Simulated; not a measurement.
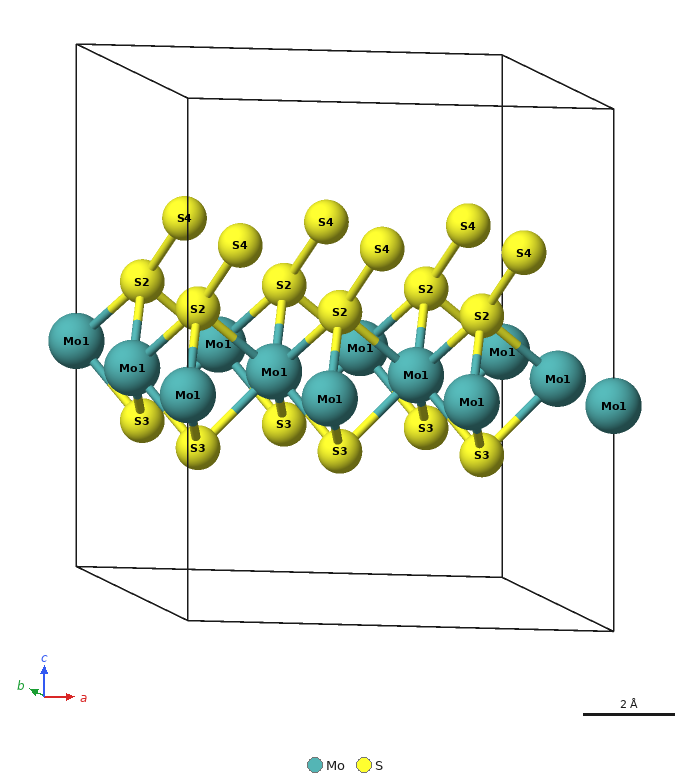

Figure 1. The input geometry (ball-and-stick view of the 3 × 2 repeat of the cell, with the vacuum cut short, seen slightly off an axis; atoms are numbered from 1 in the order of the input). An atom can appear more than once, as a periodic image.

**Run report: MoS3, geometry relaxation (part 1 of 3)**

MoS3 (slab, 4 atoms in the cell), computed with DFT PBE+D3(BJ), scalar-relativistic, plane waves, PAW, PAW set soft_1, spin-polarised.

The input holds or restrains some coordinates. Forces given for the steps count only the free coordinates. Figures and captions count atoms from 1; the log counts them from 0 in places.

## The program's output
```
Engine: dft, x86_64-unknown-linux-gnu
Pseudopotentials: kind: paw
Pseudopotential: Mo, paw, valence charge 14, recommended cutoff 420 eV (normal), [file]
Pseudopotential: S, paw, valence charge 6, recommended cutoff 420 eV (normal), [file]
Functional definition: PBE
  parameter kappa = 0.804
  parameter beta = 0.06672455060314922
  exchange = pbe_x(kappa = kappa, mu = beta*pi^2/3)
  correlation = pbe_c(beta = beta)
Crystal: 4 atoms, lattice volume = 160.543 Å³
Basis set: ecut = 420 eV, 3111 PW (Γ), exchange–correlation on 48×48×250 points (8 copies of the dense FFT grid, shifted against one another)
Bands: 21, of which v1, the nominal top of the filled ones, is band 16 counted from 1 (15 counted from 0)
Symmetry: 1 space group operations
k-points: 41 of 81 (time reversal used)
Non-local potential: Mo, projectors of the file, l = 0: 3, l = 1: 2, l = 2: 2, l = 3: 1
Non-local potential: S, projectors of the file, l = 0: 2, l = 1: 2, l = 2: 1
PAW form: soft (Blöchl's): semilocal exchange-correlation on the pseudo side does not see the compensation charge
PAW one-centre angular grid: Mo, 590 points (default); XC on 64 Gauss nodes
PAW one-centre angular grid: S, 110 points (default); XC on 64 Gauss nodes
Initial density: superposition of atomic densities (neutral atoms: chi_scale 0, normalization atom)
Starting moments: Σ|m| = 2 μB on 1 of 4 sites
Initial wavefunctions: pseudopotential atomic-orbital guess
Functional: x = pbe(κ = 0.804, μ = 0.2195149727645171), c = pbe(β = 0.06672455060314922)
SCF iter   1: F=—  HF=-7664.192188 eV  |F-HF|=—  |Δ(HF+E_count)|=         —  Δρ=2.58e-2 (↑2.57e-2 ↓2.58e-2)  dr2=4.95e0  dr2_m=1.94e-1  M=0.889 μB ∫|m|=0.928 μB  β_m=0.54  ethr=3.10e-3  p=-0.000 e·Å  D=-2.73e-6 V/Å  ΔV_dip=0.00 eV  dr2_dipole=6.02e-2  V_vac-E_F(+/−)=5.34/5.34 eV  ⟨swp⟩=12.1  Hψ=13879  notcnv=0
Mixer restart at iter 1: flushing history
efield: sawtooth ramp at fractional position 0.8228 (placed from the atoms, in the widest stretch of the axis that holds none; the zero of the levels goes with the place), width 0.0400; the density the first Hamiltonian is built on has a dipole p = -0.000 e·Å; the dipole correction subtracts the counter field D = -2.73e-6 V/Å, which shifts the + side's vacuum level by +0.00 eV against the − side's; the planar-averaged density in the ramp window peaks in size at 1.5e-6 e/Å³
preconditioner: auto → LDOS  [metal: Δε(μ)=0.011 eV  Ē_g=9.010 eV  σ=0.050 eV  W_gap=0.12  n_scr=12 (ndim 8)  ℏωp=14.4 eV  f_vac=0.552  D(μ)=3.69/eV (n_scr^D=12)]
spin=Collinear: LDOS preconditioning applied to the charge; magnetization (m = ρ↑ − ρ↓) channel mixes plain (no charge-response kernel on spin).
SCF iter   2: F=—  HF=-7663.765040 eV  |F-HF|=—  |Δ(HF+E_count)|=   4.27e-1  Δρ=1.62e-2 (↑1.62e-2 ↓1.58e-2)  dr2=1.64e0  dr2_m=9.45e-2  M=0.611 μB ∫|m|=0.703 μB  β_m=0.48  ethr=3.10e-3  p=-0.008 e·Å  D=-8.50e-3 V/Å  ΔV_dip=0.16 eV  dr2_dipole=7.37e-3  V_vac-E_F(+/−)=5.44/5.28 eV  ⟨swp⟩=3.1  Hψ=3857  notcnv=0  defer=50
density mixer auto → msr1: a metal under ldos (density of states about μ 0.89 of a free-electron gas's, 12 screened modes)
SCF iter   3: F=—  HF=-7663.885253 eV  |F-HF|=—  |Δ(HF+E_count)|=   1.20e-1  Δρ=4.95e-3 (↑4.95e-3 ↓4.30e-3)  dr2=5.06e-2  dr2_m=1.18e-2  M=0.287 μB ∫|m|=0.402 μB  β_m=0.62  ethr=3.10e-3  p=-0.010 e·Å  D=-1.18e-2 V/Å  ΔV_dip=0.22 eV  dr2_dipole=5.48e-3  V_vac-E_F(+/−)=5.51/5.29 eV  ⟨swp⟩=3.5  Hψ=3364  notcnv=0  defer=50
SCF iter   4: F=—  HF=-7664.046893 eV  |F-HF|=—  |Δ(HF+E_count)|=         —  Δρ=4.42e-3 (↑4.28e-3 ↓4.42e-3)  dr2=5.38e-2  dr2_m=2.43e-2  M=0.037 μB ∫|m|=0.096 μB  β_m=0.62  ethr=1.58e-4  p=-0.034 e·Å  D=-3.84e-2 V/Å  ΔV_dip=0.72 eV  dr2_dipole=4.45e-3  V_vac-E_F(+/−)=5.58/4.86 eV  ⟨swp⟩=3.4  Hψ=4019  notcnv=0  defer=65
SCF iter   5: F=—  HF=-7664.020625 eV  |F-HF|=—  |Δ(HF+E_count)|=   2.63e-2  Δρ=1.41e-3 (↑1.41e-3 ↓1.38e-3)  dr2=1.08e-2  dr2_m=2.23e-3  M=0.018 μB ∫|m|=0.055 μB  β_m=0.65  ethr=1.58e-4  p=-0.020 e·Å  D=-2.29e-2 V/Å  ΔV_dip=0.43 eV  dr2_dipole=2.69e-3  V_vac-E_F(+/−)=5.59/5.17 eV  ⟨swp⟩=3.1  Hψ=2799  notcnv=0  defer=68
SCF iter   6: F=—  HF=-7664.020636 eV  |F-HF|=—  |Δ(HF+E_count)|=   1.06e-5  Δρ=8.76e-4 (↑8.25e-4 ↓8.76e-4)  dr2=6.36e-3  dr2_m=8.38e-4  M=0.013 μB ∫|m|=0.035 μB  β_m=0.64  ethr=3.37e-5  p=-0.028 e·Å  D=-3.17e-2 V/Å  ΔV_dip=0.59 eV  dr2_dipole=9.89e-4  V_vac-E_F(+/−)=5.58/4.98 eV  ⟨swp⟩=2.1  Hψ=2801  notcnv=0  defer=67
SCF iter   7: F=—  HF=-7664.020035 eV  |F-HF|=—  |Δ(HF+E_count)|=   6.00e-4  Δρ=3.09e-4 (↑2.98e-4 ↓3.09e-4)  dr2=1.14e-4  dr2_m=1.22e-4  M=0.007 μB ∫|m|=0.017 μB  β_m=0.71  ethr=1.99e-5  p=-0.024 e·Å  D=-2.76e-2 V/Å  ΔV_dip=0.51 eV  dr2_dipole=5.29e-6  V_vac-E_F(+/−)=5.58/5.06 eV  ⟨swp⟩=2.3  Hψ=2452  notcnv=0  defer=64
SCF iter   8: F=—  HF=-7664.020131 eV  |F-HF|=—  |Δ(HF+E_count)|=   9.56e-5  Δρ=1.02e-4 (↑9.36e-5 ↓1.02e-4)  dr2=2.40e-5  dr2_m=1.16e-5  M=0.003 μB ∫|m|=0.007 μB  β_m=0.74  ethr=3.56e-7  p=-0.024 e·Å  D=-2.75e-2 V/Å  ΔV_dip=0.51 eV  dr2_dipole=5.48e-7  V_vac-E_F(+/−)=5.57/5.06 eV  ⟨swp⟩=3.1  Hψ=3802  notcnv=0  defer=63
SCF iter   9: F=—  HF=-7664.020147 eV  |F-HF|=—  |Δ(HF+E_count)|=   1.63e-5  Δρ=3.19e-5 (↑3.11e-5 ↓3.19e-5)  dr2=1.58e-6  dr2_m=1.24e-6  M=0.001 μB ∫|m|=0.002 μB  β_m=0.77  ethr=7.49e-8  p=-0.024 e·Å  D=-2.75e-2 V/Å  ΔV_dip=0.51 eV  dr2_dipole=1.48e-7  V_vac-E_F(+/−)=5.57/5.06 eV  ⟨swp⟩=2.4  Hψ=2945  notcnv=0  defer=63
SCF iter  10: F=—  HF=-7664.020149 eV  |F-HF|=—  |Δ(HF+E_count)|=   1.60e-6  Δρ=1.39e-5 (↑1.39e-5 ↓1.31e-5)  dr2=6.23e-7  dr2_m=2.18e-7  M=0.001 μB ∫|m|=0.001 μB  β_m=0.79  ethr=4.95e-9  p=-0.024 e·Å  D=-2.75e-2 V/Å  ΔV_dip=0.51 eV  dr2_dipole=4.72e-8  V_vac-E_F(+/−)=5.57/5.06 eV  ⟨swp⟩=3.1  Hψ=3853  notcnv=0  defer=63
SCF iter  11: F=—  HF=-7664.020149 eV  |F-HF|=—  |Δ(HF+E_count)|=   3.76e-7  Δρ=6.16e-6 (↑6.04e-6 ↓6.16e-6)  dr2=2.98e-7  dr2_m=3.69e-8  M=0.000 μB ∫|m|=0.000 μB  β_m=0.73  ethr=1.95e-9  p=-0.024 e·Å  D=-2.75e-2 V/Å  ΔV_dip=0.51 eV  dr2_dipole=9.00e-12  V_vac-E_F(+/−)=5.57/5.06 eV  ⟨swp⟩=3.0  Hψ=3903  notcnv=0  defer=63
SCF iter  12: F=—  HF=-7664.020149 eV  |F-HF|=—  |Δ(HF+E_count)|=   1.15e-8  Δρ=2.49e-6 (↑2.43e-6 ↓2.49e-6)  dr2=4.61e-9  dr2_m=8.00e-9  M=0.000 μB ∫|m|=0.000 μB  β_m=0.85  ethr=9.32e-10  p=-0.024 e·Å  D=-2.75e-2 V/Å  ΔV_dip=0.51 eV  dr2_dipole=3.83e-10  V_vac-E_F(+/−)=5.57/5.06 eV  ⟨swp⟩=16.5  Hψ=16059  notcnv=0
SCF iter  13: F=-7664.020149 eV  HF=-7664.020149 eV  |F-HF|=6.27e-9  |Δ(HF+E_count)|=   2.07e-8  Δρ=8.43e-7 (↑8.43e-7 ↓7.80e-7)  dr2=7.21e-9  dr2_m=7.06e-10  M=0.000 μB ∫|m|=0.000 μB  ethr=1.44e-11  p=-0.024 e·Å  D=-2.75e-2 V/Å  ΔV_dip=0.51 eV  dr2_dipole=1.13e-9  V_vac-E_F(+/−)=5.57/5.06 eV  ⟨swp⟩=10.0  Hψ=12213  notcnv=0
WARN: the starting moments were not kept: the SCF closed with an absolute magnetisation of 5.8e-5 μB, where they sum to 2 μB in size (1 site). That is at most 0.1 of that sum. Measured as dr2_m measures the in/out step, that magnetisation stands 6.4e-10 eV from none, at or under the dr2_threshold of 1.6e-5 eV: it is no larger than a step whose dr2_m would equal this threshold. The system may hold no moment; this SCF shows only that its start led to no more than that. To try another start: raise the starting moments (crystal.atoms[].spin, magnetization.per_species, magnetization.initial_magnetization, or on a non-collinear deck that types none of these the spinor_matrix: blocks that start its atoms; where the total moment is fixed, keep their sum and leave initial_magnetization as it is; typed ones take the place of any that the run laid by itself, positive ones on a crystal's lanthanoids without a Hubbard term where scf.initial_density.shell_occupations: [] is typed) or, if the notice of its spin-set hold's release reads "site moments contracting" or "site moments show no strong build", lengthen the hold (scf.mixing.spin_hold: { on: { confirm: 4 } }). Each may lead to a state that holds a moment. A second SCF, from the converged charge density, with the starting moments and any scf.initial_density.shell_occupations laid on it anew, would have followed, and was not run: the deck does not ask for one (magnetization.retry_lost_moments is false, the default). To let it run, set magnetization.retry_lost_moments: true and run the deck again, where that key's refused combinations let it; where memory then withholds it, that run's warning says so.
SCF 1 converged in 13 iterations: F = -7664.020149 eV  dr2 = 7.21e-9
  greatest PAW one-centre occupation: 0.999 electrons in one spin orbital (limit 2), on the Mo atom at site 0 (counted from 0), in its partial waves of l = 0
relax step   1: F+E_penalty+E_count = -7664.02014914 eV  Δ(F+E_penalty+E_count) = +0.000e0 eV  max|allowed force component| = 1.253e0 eV/Å  Δτ_max = 0.0000 Å  (13 SCF iters, dr2 threshold 1.56e-5 eV, accepted)
Initial density: handed on by an earlier stage of this run
Starting moments: Σ|m| = 2 μB on 1 of 4 sites; this step starts from the density that it was given
Initial wavefunctions: those handed on with the density
iter 1 solved again at ethr=1.26e-4 eV; its pass at ethr=3.10e-3 eV (dr2=4.03e-2 eV) is discarded
SCF iter   1: F=—  HF=-7664.081950 eV  |F-HF|=—  |Δ(HF+E_count)|=         —  Δρ=2.76e-3 (↑2.60e-3 ↓2.76e-3)  dr2=4.11e-2  dr2_m=7.05e-3  M=0.035 μB ∫|m|=0.066 μB  β_m=0.30  ethr=1.26e-4  p=-0.024 e·Å  D=-2.75e-2 V/Å  ΔV_dip=0.51 eV  dr2_dipole=1.06e-2  V_vac-E_F(+/−)=5.71/5.20 eV  ⟨swp⟩=2.2  Hψ=8005  notcnv=0  defer=60
efield: sawtooth ramp at fractional position 0.8228 (handed on by an earlier solve), width 0.0400; the density the first Hamiltonian is built on has a dipole p = -0.024 e·Å; the dipole correction subtracts the counter field D = -2.75e-2 V/Å, which shifts the + side's vacuum level by +0.51 eV against the − side's; the planar-averaged density in the ramp window peaks in size at 1.6e-6 e/Å³
preconditioner: auto → LDOS  [metal: Δε(μ)=0.019 eV  Ē_g=8.319 eV  σ=0.050 eV  W_gap=0.21  n_scr=12 (ndim 8)  ℏωp=14.4 eV  f_vac=0.554  D(μ)=1.58/eV (n_scr^D=6)]
spin=Collinear: LDOS preconditioning applied to the charge; magnetization (m = ρ↑ − ρ↓) channel mixes plain (no charge-response kernel on spin).
SCF iter   2: F=—  HF=-7664.087486 eV  |F-HF|=—  |Δ(HF+E_count)|=   5.54e-3  Δρ=1.93e-3 (↑1.82e-3 ↓1.93e-3)  dr2=1.59e-2  dr2_m=3.75e-3  M=0.029 μB ∫|m|=0.056 μB  β_m=0.57  ethr=1.26e-4  p=-0.026 e·Å  D=-2.92e-2 V/Å  ΔV_dip=0.54 eV  dr2_dipole=4.60e-3  V_vac-E_F(+/−)=5.73/5.18 eV  ⟨swp⟩=1.0  Hψ=1733  notcnv=0  defer=60
density mixer auto → msr1: a metal under ldos (density of states about μ 0.88 of a free-electron gas's, 12 screened modes)
SCF iter   3: F=—  HF=-7664.096325 eV  |F-HF|=—  |Δ(HF+E_count)|=   8.84e-3  Δρ=5.37e-4 (↑5.17e-4 ↓5.37e-4)  dr2=9.20e-4  dr2_m=3.07e-4  M=0.015 μB ∫|m|=0.022 μB  β_m=0.65  ethr=4.98e-5  p=-0.029 e·Å  D=-3.31e-2 V/Å  ΔV_dip=0.62 eV  dr2_dipole=2.71e-6  V_vac-E_F(+/−)=5.73/5.12 eV  ⟨swp⟩=2.0  Hψ=2743  notcnv=0  defer=60
SCF iter   4: F=—  HF=-7664.096704 eV  |F-HF|=—  |Δ(HF+E_count)|=   3.79e-4  Δρ=2.69e-4 (↑2.13e-4 ↓2.69e-4)  dr2=3.20e-4  dr2_m=6.45e-5  M=0.010 μB ∫|m|=0.013 μB  β_m=0.66  ethr=2.88e-6  p=-0.027 e·Å  D=-3.06e-2 V/Å  ΔV_dip=0.57 eV  dr2_dipole=6.70e-5  V_vac-E_F(+/−)=5.71/5.14 eV  ⟨swp⟩=2.3  Hψ=2715  notcnv=0  defer=60
SCF iter   5: F=—  HF=-7664.096806 eV  |F-HF|=—  |Δ(HF+E_count)|=   1.02e-4  Δρ=9.27e-5 (↑7.60e-5 ↓9.27e-5)  dr2=8.40e-5  dr2_m=4.36e-6  M=0.007 μB ∫|m|=0.008 μB  β_m=0.67  ethr=9.99e-7  p=-0.028 e·Å  D=-3.12e-2 V/Å  ΔV_dip=0.58 eV  dr2_dipole=1.45e-6  V_vac-E_F(+/−)=5.70/5.12 eV  ⟨swp⟩=2.1  Hψ=2652  notcnv=0  defer=60
iter 6 did not close the SCF: its close was put off for a magnetic moment that had not settled (scf_convergence_deferred on its scf_iter line)
SCF iter   6: F=-7664.096801 eV  HF=-7664.096804 eV  |F-HF|=3.01e-6  |Δ(HF+E_count)|=   2.01e-6  Δρ=4.25e-5 (↑4.25e-5 ↓3.61e-5)  dr2=4.98e-6  dr2_m=1.79e-6  M=0.005 μB ∫|m|=0.006 μB  β_m=0.75  ethr=2.62e-7  p=-0.028 e·Å  D=-3.10e-2 V/Å  ΔV_dip=0.58 eV  dr2_dipole=1.36e-6  V_vac-E_F(+/−)=5.71/5.13 eV  ⟨swp⟩=21.1  Hψ=19259  notcnv=0
iter 7 did not close the SCF: its close was put off for a magnetic moment that had not settled (scf_convergence_deferred on its scf_iter line)
SCF iter   7: F=-7664.096808 eV  HF=-7664.096808 eV  |F-HF|=2.07e-7  |Δ(HF+E_count)|=   3.80e-6  Δρ=1.97e-5 (↑1.97e-5 ↓1.85e-5)  dr2=1.04e-6  dr2_m=4.35e-7  M=0.003 μB ∫|m|=0.003 μB  β_m=0.83  ethr=1.56e-8  p=-0.028 e·Å  D=-3.11e-2 V/Å  ΔV_dip=0.58 eV  dr2_dipole=1.64e-8  V_vac-E_F(+/−)=5.71/5.13 eV  ⟨swp⟩=12.2  Hψ=16497  notcnv=0
iter 8 did not close the SCF: its close was put off for a magnetic moment that had not settled (scf_convergence_deferred on its scf_iter line)
SCF iter   8: F=-7664.096810 eV  HF=-7664.096810 eV  |F-HF|=4.06e-8  |Δ(HF+E_count)|=   1.40e-6  Δρ=9.00e-6 (↑8.48e-6 ↓9.00e-6)  dr2=2.26e-7  dr2_m=8.62e-8  M=0.001 μB ∫|m|=0.002 μB  β_m=0.88  ethr=3.25e-9  p=-0.028 e·Å  D=-3.11e-2 V/Å  ΔV_dip=0.58 eV  dr2_dipole=6.33e-10  V_vac-E_F(+/−)=5.71/5.13 eV  ⟨swp⟩=10.3  Hψ=15863  notcnv=0
SCF iter   9: F=-7664.096810 eV  HF=-7664.096810 eV  |F-HF|=6.71e-9  |Δ(HF+E_count)|=   2.58e-7  Δρ=4.34e-6 (↑3.48e-6 ↓4.34e-6)  dr2=5.18e-8  dr2_m=1.54e-8  M=0.001 μB ∫|m|=0.001 μB  ethr=7.06e-10  p=-0.028 e·Å  D=-3.11e-2 V/Å  ΔV_dip=0.58 eV  dr2_dipole=6.45e-9  V_vac-E_F(+/−)=5.71/5.13 eV  ⟨swp⟩=9.0  Hψ=14692  notcnv=0
the starting moments were not kept: the SCF closed with an absolute magnetisation of 6.3e-4 μB, where they sum to 2 μB in size (1 site). That is at most 0.1 of that sum. Measured as dr2_m measures the in/out step, that magnetisation stands 9.9e-8 eV from none, at or under the dr2_threshold of 9.8e-5 eV: it is no larger than a step whose dr2_m would equal this threshold.
SCF 2 converged in 9 iterations: F = -7664.096810 eV  dr2 = 5.18e-8
relax step   2: F+E_penalty+E_count = -7664.09680991 eV  Δ(F+E_penalty+E_count) = -7.666e-2 eV  max|allowed force component| = 6.699e-1 eV/Å  Δτ_max = 0.0831 Å  (9 SCF iters, dr2 threshold 9.81e-5 eV, accepted)
[... from here on the SCF iterations and repeated set-up lines of each step are left out, up to the last step ...]
SCF 3 converged in 9 iterations: F = -7664.154344 eV  dr2 = 1.11e-8
```

Run time: the PBE+D3(BJ) relaxation behind this (4 atoms in its input) took 2.4 min on one thread of AMD EPYC 9R45 (Zen 5), with a peak memory of 0.6 GiB. Launch command: `dft run input.yaml --threads 1 --pin off --max-ram 3072MiB --backend cpu --events-out ev --progress --plain --runs-dir out`. The host was shared, and the program was a development build.
